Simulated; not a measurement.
# K on Mo(110): the work function

The potential energy of an electron, averaged over planes parallel to the surface, for a clean slab of Mo(110) and one with K on its upper face (PBE). Zero is each slab's Fermi level.

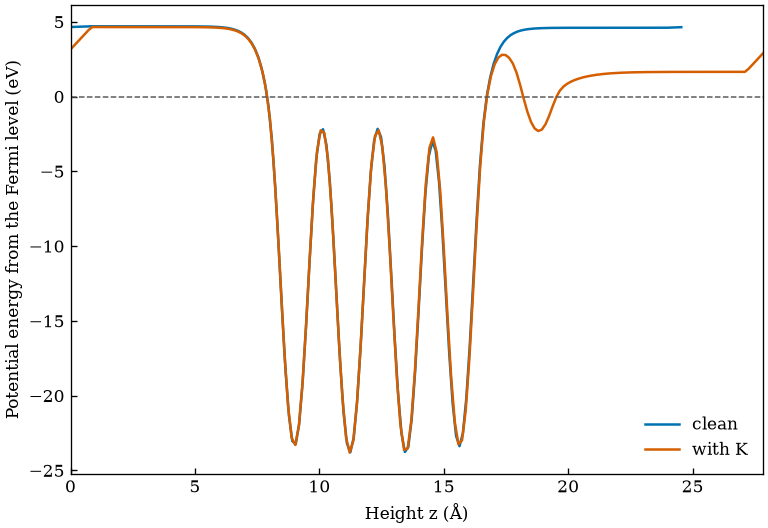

There is one K atom to 28.1 Å² of surface. K lowers the work function of the covered face from 4.60 to 1.65 eV; the bare lower face of the same slab stays at 4.65 eV. A drop means that the layer carries a dipole with its positive end outwards, of 0.46 e Å for each adsorbate. The slopes at the cell's edges are the counter-step of the dipole correction.

Unless a measurement is named, the values are calculated.

Run times and hardware (PBE, cutoff 420 eV), all on 4 threads of Arm Neoverse V2, shared host:

| run | formula | atoms | k-mesh | wall time |
| --- | --- | --- | --- | --- |
| relaxation of atoms | Mo | 4 | 12×12×1 | 20 s |
| relaxation of atoms and DOS | KMo16 | 17 | 6×6×1 | 5.1 min |
